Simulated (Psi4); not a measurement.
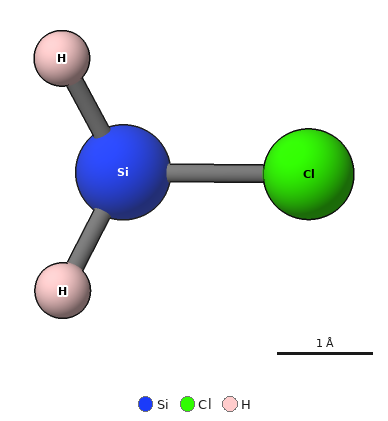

Fig. 1: The structure as given in the input (ball-and-stick view, seen on its broad side). Bond lengths as drawn: Cl–Si 2.02 Å and H–Si 1.45 Å.

Property calculation, with input and output: SiH2Cl

System: SiH2Cl, multiplicity 2, SMILES [SiH2]Cl.
Method: B3LYP/cc-pVDZ, UKS (Psi4 1.11).

The geometry comes from this level: GFN2-xTB.

**The input (calc.py)**
```python
import psi4

psi4.set_memory(1600000000)
psi4.set_num_threads(1)
psi4.set_output_file('run.log', False)

m = psi4.geometry("""
0 2
Si    -0.283580     0.237700     0.131590
Cl     1.597690    -0.059610     0.811090
H     -1.065000    -0.978280     0.263310
H     -0.249110     0.800200    -1.205980
symmetry c1
""")

psi4.set_options(dict(reference='uks', puream=True, scf_type='pk', dft_radial_points=99, dft_spherical_points=590, maxiter=150))

e_tot, wfn = psi4.energy("b3lyp/cc-pVDZ", return_wfn=True)
psi4.oeprop(wfn, "DIPOLE", "QUADRUPOLE", "MULLIKEN_CHARGES", "LOWDIN_CHARGES", title="B3LYP")
print('E =', round(e_tot, 9))
```

Command:
```bash
python calc.py
```

**Log**
```
h
    h
    h

    -----------------------------------------------------------------------

    Memory:     1.5 GiB
    Threads:    1
                ecpint, einsums, f̶o̶r̶t̶e̶, gauxc, gcp, g̶d̶m̶a̶, geometric, g̶p̶u̶_̶d̶f̶c̶c̶,
                i̶n̶t̶e̶g̶r̶a̶t̶o̶r̶x̶x̶, i̶p̶i̶, libefp, m̶d̶i̶, m̶p̶2̶d̶, m̶r̶c̶c̶, ooo,
                o̶p̶e̶n̶f̶e̶r̶m̶i̶o̶n̶p̶s̶i̶4̶, pcmsolver, p̶s̶i̶4̶f̶o̶c̶k̶c̶i̶, p̶s̶i̶x̶a̶s̶,
                p̶y̶e̶i̶n̶s̶u̶m̶s̶, r̶e̶s̶p̶, s̶i̶m̶i̶n̶t̶, s̶n̶s̶m̶p̶2̶,
                v̶2̶r̶d̶m̶_̶c̶a̶s̶s̶c̶f̶

   => Loading Basis Set <=

    Name: CC-PVDZ
    Role: ORBITAL
    Keyword: BASIS

         ---------------------------------------------------------
                                   SCF
                              UKS Reference
                        1 Threads,   1525 MiB Core
         ---------------------------------------------------------

  ==> Geometry <==

    Molecular point group: c1
    Full point group: C1

    Geometry (in Angstrom), charge = 0, multiplicity = 2:

       Center              X                  Y                   Z               Mass
    ------------   -----------------  -----------------  -----------------  -----------------
         SI          -1.001102643475     0.170180724397    -0.347068250065    27.976926534650
         CL           0.880167356525    -0.127129275603     0.332431749935    34.968852682000
         H           -1.782522643475    -1.045799275603    -0.215348250065     1.007825032230
         H           -0.966632643475     0.732680724397    -1.684638250065     1.007825032230

  Running in c1 symmetry.

  Rotational constants: A =      4.60223  B =      0.24285  C =      0.23483 [cm^-1]
  Rotational constants: A = 137971.49423  B =   7280.47157  C =   7039.97019 [MHz]
  Nuclear repulsion =   78.978688451799243

  Charge       = 0
  Multiplicity = 2
  Electrons    = 33
  Nalpha       = 17
  Nbeta        = 16

  ==> Algorithm <==

  SCF Algorithm Type is PK.
  DIIS enabled.
  MOM disabled.
  Fractional occupation disabled.
  Guess Type is SAD.
  Energy threshold   = 1.00e-06
  Density threshold  = 1.00e-06
  Integral threshold = 1.00e-12

  ==> Primary Basis <==

  Basis Set: CC-PVDZ
    Blend: CC-PVDZ
    Number of shells: 22
    Number of basis functions: 46
    Number of Cartesian functions: 48
    Spherical Harmonics?: true
    Max angular momentum: 2

  ==> DFT Potential <==

   => LibXC <=

    Version 7.1.2

   => Composite Functional: B3LYP <=

    B3LYP Hyb-GGA Exchange-Correlation Functional

    Deriv               =              1
    GGA                 =           TRUE
    Meta                =          FALSE

    Exchange Hybrid     =           TRUE
    MP2 Hybrid          =          FALSE

   => Exchange Functionals <=

    0.0800   Slater exchange
    0.7200         Becke 88

   => Exact (HF) Exchange <=

    0.2000               HF

   => Correlation Functionals <=

    0.1900   Vosko, Wilk & Nusair (VWN5_RPA)
    0.8100   Lee, Yang & Parr

   => LibXC Density Thresholds  <==

    XC_HYB_GGA_XC_B3LYP:  1.00E-15

   => Molecular Quadrature <=

    Radial Scheme          =       TREUTLER
    Pruning Scheme         =           NONE
    Nuclear Scheme         =       TREUTLER

    Blocking Scheme        =         OCTREE
    BS radius alpha        =              1
    Pruning alpha          =              1
    Radial Points          =             99
    Spherical Points       =            590
    Total Points           =         220754
    Total Blocks           =           1646
    Max Points             =            256
    Max Functions          =             46
    Weights Tolerance      =       1.00E-15

  ==> Integral Setup <==

  Using in-core PK algorithm.
   Calculation information:
      Number of atoms:                   4
      Number of AO shells:              22
      Number of primitives:            110
      Number of atomic orbitals:        48
      Number of basis functions:        46

      Integral cutoff                 1.00e-12
      Number of threads:                 1

  Performing in-core PK
  Using 1169642 doubles for integral storage.
  We computed 32111 shell quartets total.
  Whereas there are 32131 unique shell quartets.

  ==> DiskJK: Disk-Based J/K Matrices <==

    J tasked:                  Yes
    K tasked:                  Yes
    wK tasked:                  No
    Memory [MiB]:              856
    Schwarz Cutoff:          1E-12

  Cached 100.0% of DFT collocation blocks in 0.281 [GiB].

  Minimum eigenvalue in the overlap matrix is 1.7231473167E-02.
  Reciprocal condition number of the overlap matrix is 4.8833807933E-03.
    Using symmetric orthogonalization.

  ==> Pre-Iterations <==

  SCF Guess: Superposition of Atomic Densities via on-the-fly atomic UHF (no occupation information).

   -------------------------
    Irrep   Nso     Nmo
   -------------------------
     A         46      46
   -------------------------
    Total      46      46
   -------------------------

  ==> Iterations <==

                        Total Energy        Delta E     RMS |[F,P]|

   @UKS iter SAD:  -750.72775369737383   -7.50728e+02   0.00000e+00
   @UKS iter   1:  -750.88555475388614   -1.57801e-01   4.34697e-03 ADIIS/DIIS
   @UKS iter   2:  -750.90414180427013   -1.85871e-02   2.83554e-03 ADIIS/DIIS
   @UKS iter   3:  -750.91412558938066   -9.98379e-03   4.07949e-04 ADIIS/DIIS
   @UKS iter   4:  -750.91435921217533   -2.33623e-04   8.37008e-05 DIIS
   @UKS iter   5:  -750.91436987179873   -1.06596e-05   5.35030e-05 DIIS
   @UKS iter   6:  -750.91437389700036   -4.02520e-06   5.15043e-06 DIIS
   @UKS iter   7:  -750.91437397630409   -7.93037e-08   1.62392e-06 DIIS
   @UKS iter   8:  -750.91437398213702   -5.83293e-09   5.74780e-07 DIIS
  Energy and wave function converged.

  ==> Post-Iterations <==

   Electrons on quadrature grid:
      Nalpha   =   16.9999999724 ; deviation = -2.759e-08
      Nbeta    =   15.9999999731 ; deviation = -2.685e-08
      Ntotal   =   32.9999999456 ; deviation = -5.444e-08

   @Spin Contamination Metric:   1.413920463E-03
   @S^2 Expected:                7.500000000E-01
   @S^2 Observed:                7.514139205E-01
   @S   Expected:                5.000000000E-01
   @S   Observed:                5.000000000E-01

    Orbital Energies [Eh]
    ---------------------

    Alpha Occupied:

       1A   -101.542812     2A    -66.177694     3A     -9.463813
       4A     -7.223668     5A     -7.218529     6A     -7.217186
       7A     -5.325371     8A     -3.686474     9A     -3.684170
      10A     -3.680786    11A     -0.842087    12A     -0.548433
      13A     -0.403310    14A     -0.398793    15A     -0.357060
      16A     -0.325655    17A     -0.216118

    Alpha Virtual:

      18A      0.001838    19A      0.046992    20A      0.062736
      21A      0.216975    22A      0.247561    23A      0.252101
      24A      0.275306    25A      0.304408    26A      0.320782
      27A      0.386996    28A      0.419079    29A      0.440359
      30A      0.565513    31A      0.574180    32A      0.590272
      33A      0.709941    34A      0.721623    35A      0.759407
      36A      0.818830    37A      0.834226    38A      0.865897
      39A      0.888664    40A      1.250316    41A      1.310740
      42A      1.424561    43A      1.496584    44A      1.603165
      45A      1.858180    46A      1.984140

    Beta Occupied:

       1A   -101.542028     2A    -66.174474     3A     -9.463041
       4A     -7.222825     5A     -7.216716     6A     -7.216454
       7A     -5.321357     8A     -3.682237     9A     -3.678423
      10A     -3.676299    11A     -0.837364    12A     -0.530434
      13A     -0.396461    14A     -0.392209    15A     -0.344572
      16A     -0.322346

    Beta Virtual:

      17A     -0.104082    18A      0.013550    19A      0.057019
      20A      0.081241    21A      0.231037    22A      0.250574
      23A      0.258108    24A      0.300326    25A      0.319169
      26A      0.351122    27A      0.402204    28A      0.437391
      29A      0.459207    30A      0.577332    31A      0.583051
      32A      0.593072    33A      0.715416    34A      0.727547
      35A      0.766129    36A      0.821198    37A      0.841780
      38A      0.877998    39A      0.898559    40A      1.256066
      41A      1.320194    42A      1.432188    43A      1.506458
      44A      1.610926    45A      1.866483    46A      1.992878

    Final Occupation by Irrep:
              A
    DOCC [    16 ]
    SOCC [     1 ]
    NA   [    17 ]
    NB   [    16 ]

  @UKS Final Energy:  -750.91437398213702

   => Energetics <=

    Nuclear Repulsion Energy =             78.9786884517992434
    One-Electron Energy =               -1194.8277659661175676
    Two-Electron Energy =                 405.1761452355551683
    DFT Exchange-Correlation Energy =     -40.2414417033737379
    Empirical Dispersion Energy =           0.0000000000000000
    VV10 Nonlocal Energy =                  0.0000000000000000
    Total Energy =                       -750.9143739821370218

  UHF NO Occupations:
  HONO-2 :   15  A 1.9999482
  HONO-1 :   16  A 1.9994452
  HONO-0 :   17  A 1.0000000
  LUNO+0 :   18  A 0.0005548
  LUNO+1 :   19  A 0.0000518
  LUNO+2 :   20  A 0.0000472
  LUNO+3 :   21  A 0.0000421

Computation Completed

Properties will be evaluated at   0.000000,   0.000000,   0.000000 [a0]

Properties computed using the SCF density matrix

 Multipole Moments:

 ------------------------------------------------------------------------------------
     Multipole            Electronic (a.u.)      Nuclear  (a.u.)        Total (a.u.)
 ------------------------------------------------------------------------------------

 L = 1.  Multiply by 2.5417464519 to convert [e a0] to [Debye]
 Dipole X            :          3.0196096           -3.4048088           -0.3851992
 Dipole Y            :          0.1874236           -0.1734506            0.0139730
 Dipole Z            :          1.8982951           -2.0930649           -0.1947698
 Magnitude           :                                                    0.4318668

 ------------------------------------------------------------------------------------

	total time  =          6 seconds =       0.10 minutes

Properties will be evaluated at   0.000000,   0.000000,   0.000000 [a0]

Properties computed using the B3LYP density matrix

 Multipole Moments:

 ------------------------------------------------------------------------------------
     Multipole            Electronic (a.u.)      Nuclear  (a.u.)        Total (a.u.)
 ------------------------------------------------------------------------------------

 L = 1.  Multiply by 2.5417464519 to convert [e a0] to [Debye]
 Dipole X            :          3.0196096           -3.4048088           -0.3851992
 Dipole Y            :          0.1874236           -0.1734506            0.0139730
 Dipole Z            :          1.8982951           -2.0930649           -0.1947698
 Magnitude           :                                                    0.4318668

 L = 2.  Multiply by 1.3450342976 to convert [e a0^2] to [Debye ang]
 Quadrupole XX       :       -131.2185749          111.8188406          -19.3997343
 Quadrupole XY       :         11.2350274          -11.1825934            0.0524340
 Quadrupole XZ       :        -41.9313665           42.3197159            0.3883494
 Quadrupole YY       :        -28.4101703            8.2517644          -20.1584059
 Quadrupole YZ       :          8.9505494           -9.1220788           -0.1715293
 Quadrupole ZZ       :        -43.0185970           23.0314214          -19.9871757
 Traceless XX        :        -63.6694608           64.1181651            0.4487043
 Traceless YY        :         39.1389438          -39.4489111           -0.3099673
 Traceless ZZ        :         24.5305171          -24.6692541           -0.1387370

 ------------------------------------------------------------------------------------
  Mulliken Charges: (a.u.)
   Center  Symbol    Alpha    Beta     Spin     Total
       1    SI     7.30110  6.43526  0.86584  0.26364
       2    CL     8.62602  8.54982  0.07620 -0.17584
       3     H     0.53647  0.50742  0.02905 -0.04389
       4     H     0.53640  0.50750  0.02891 -0.04390

   Total alpha = 17.00000, Total beta = 16.00000, Total charge = -0.00000

  Lowdin Charges: (a.u.)
   Center  Symbol    Alpha    Beta     Spin     Total
       1    SI     7.36320  6.50799  0.85521  0.12881
       2    CL     8.54000  8.44841  0.09159  0.01160
       3     H     0.54842  0.52177  0.02665 -0.07020
       4     H     0.54838  0.52183  0.02656 -0.07021

  Total alpha = 17.00000, Total beta = 16.00000, Total charge = -0.00000
```

**Standard output**
```
E = -750.914373982
```

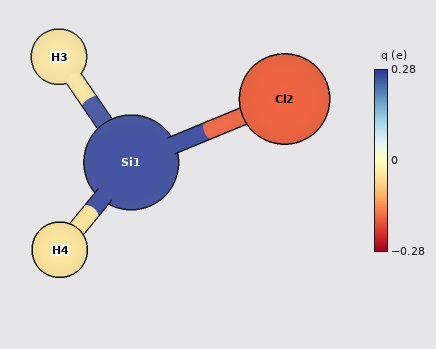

Fig. 2: Mulliken charges, as the colour of each atom (ball-and-stick view, seen at a tilt; atoms are numbered from 1 in the order of the input). By element: Si +0.26, Cl −0.18 and H −0.04 e.

**Summary**

```json
{"quantity": "outcome", "value": "converged"}
{"quantity": "total energy", "value": "−750.914374 hartree"}
{"quantity": "basis functions", "value": "46"}
{"quantity": "⟨S²⟩", "value": "0.751"}
{"quantity": "dipole moment", "value": "1.10 D"}
{"quantity": "hardware", "value": "1 thread of Intel Xeon (Granite Rapids), 16 GiB of memory available, shared host"}
{"quantity": "wall time", "value": "6.3 s"}
{"quantity": "peak memory", "value": "0.59 GiB"}
```
